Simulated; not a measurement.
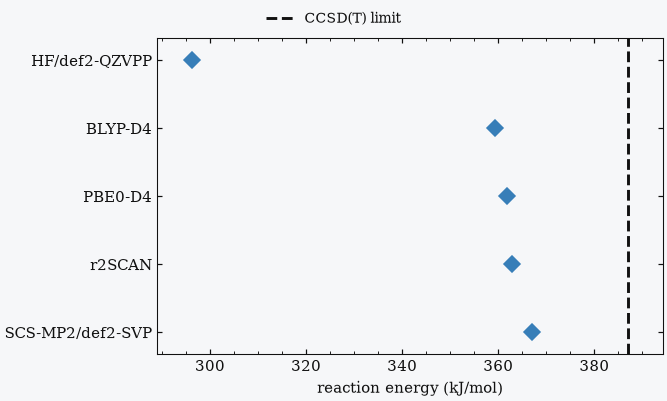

Electronic reaction energy of GeH₃F ([F][GeH3]) → GeH₂F ([F][GeH2]) [doublet] + H ([H]) [doublet] (SMILES in brackets) at several levels (functionals in def2-TZVPP unless a basis is named), isolated molecules at PBE0-D4 triple-zeta geometries, minima by their frequencies, no zero-point or thermal terms. The line is frozen-core CCSD(T) at the basis limit (MP2 extrapolated from triple and quadruple zeta, plus CCSD(T) less MP2 in a smaller set). No dispersion term is added to r2SCAN. The distance of SCS-MP2/def2-SVP to the limit includes basis error. The limit lies 7.7 kJ/mol from CCSD(T)/def2-TZVPP, so the line itself is uncertain by a part of that.

Q: What do zero-point energy and temperature add?

A: Zero-point change −24.7 kJ/mol; at 298.15 K and 1 bar the CCSD(T) limit plus thermal terms gives an enthalpy of reaction of 368.1 and a free energy of 330.5 kJ/mol (harmonic PBE0-D4 modes, ideal gas).

Q: Give the values.

A:
| level | kJ/mol | less CCSD(T) limit |
| --- | --- | --- |
| HF/def2-QZVPP | 296.3 | −90.7 |
| BLYP-D4 | 359.3 | −27.7 |
| PBE0-D4 | 361.8 | −25.2 |
| r2SCAN | 362.9 | −24.1 |
| SCS-MP2/def2-SVP | 367.1 | −19.9 |
| CCSD(T) limit | 387.0 | 0.0 |

Note: no scalar relativity up to krypton; outer-core shells are correlated without core-valence functions, which makes the correlated values less sure.
